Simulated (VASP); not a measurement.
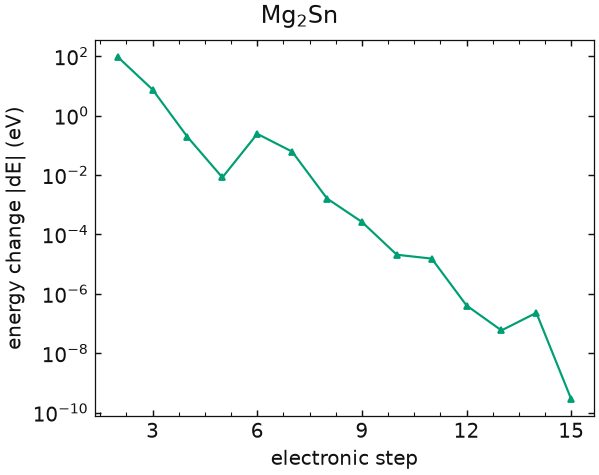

The plot shows the electronic steps of a calculation: energy change |dE|.

Mg2Sn (3 atoms in the cell), run with VASP.

INCAR
```
ENCUT = 520.000000
SIGMA = 0.020000
EDIFF = 1.00e-07
GGA = PE
PREC = Accurate
IBRION = -1
ISIF = 2
ISMEAR = -1
NBANDS = 16
NSW = 0
LASPH = .TRUE.
LCHARG = .FALSE.
LWAVE = .FALSE.
LREAL = .FALSE.
IVDW = 21
NELM = 58
```

KPOINTS
```
KPOINTS created by Atomic Simulation Environment
0
Gamma
6 6 6
0 0 0
```

POSCAR
```
Sn Mg
 1.0000000000000000
    -0.0329950527000000    3.3807395821999999    3.3807395821999999
     3.3807395821999999   -0.0329950527000000    3.3807395821999999
     3.3807395821999999    3.3807395821999999   -0.0329950527000000
 Sn  Mg
   1   2
Cartesian
 -0.0000000000000000 -0.0000000000000000  0.0000000000000000
  1.6868560900709983  1.6868560900709983  1.6868560900709981
  5.0416280216290019  5.0416280216290028  5.0416280216290028
```

Question: Was self-consistency reached?

Answer: The run converged; it took 15 steps. The energy change falls unevenly and jumps up by a factor of two or more twice on the way down, most sharply at step 6 (by a factor of about 30). The jump at step 6 comes where the charge density, held fixed for the first 5 steps, starts to be updated.

Time and hardware: the VASP run behind this (3 atoms in its input) took 92 s of wall time on one MPI rank of Intel Xeon Platinum 8488C. Launch command: `mpirun -np 1 vasp_std`. The host was shared with other jobs.
